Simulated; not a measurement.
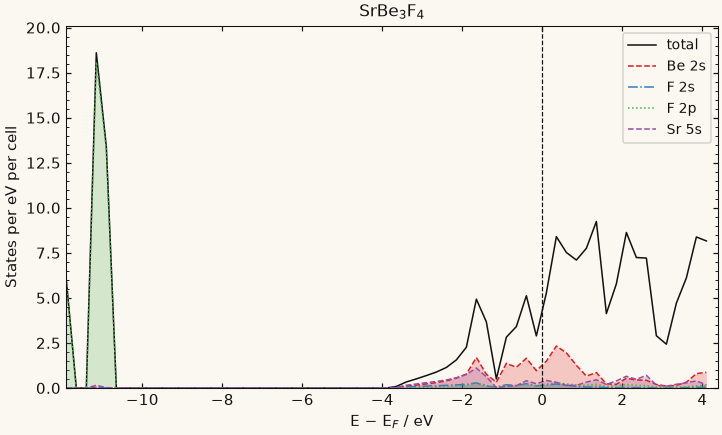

Density of states. Energies are counted from the Fermi level. The partial curves are projected on Löwdin-orthogonalised atomic shells; they sum to less than the total at higher energies, where shells without a projector contribute.

Calculation on SrBe3F4, space group P-62c, 16 atoms in the cell, a structure borrowed from another compound; a = 4.74 Å, b = 4.74 Å, c = 9.21 Å, α = 90.00°, β = 90.00°, γ = 120.00°.

DFT with r2SCAN, PAW plane waves, no spin polarisation, 8×8×4 k mesh, Fermi-Dirac smearing of 0.1 eV.

**Metal or insulator, and how many states lie at the Fermi level?**

It is a metal. The density of states at the Fermi level isn't well fixed here: it changes fast, and within 0.3 eV it runs from 2.9 to 7.8 per eV and cell.

**Where is the tallest peak in the window, and which states make it?**

The tallest peak in the window is at −11.2 eV; by projected weight it is F 2p almost alone.

The structure was built from a prototype or by substitution, so it need not be a known phase. The atoms aren't at rest in this cell (largest force 1.8 eV/Å), so the relaxed material can differ. The cell is at 19 GPa in this functional.

The run behind this (16 atoms in its input) took 44 s of wall time on one thread (processor not recorded). The program was a development build.
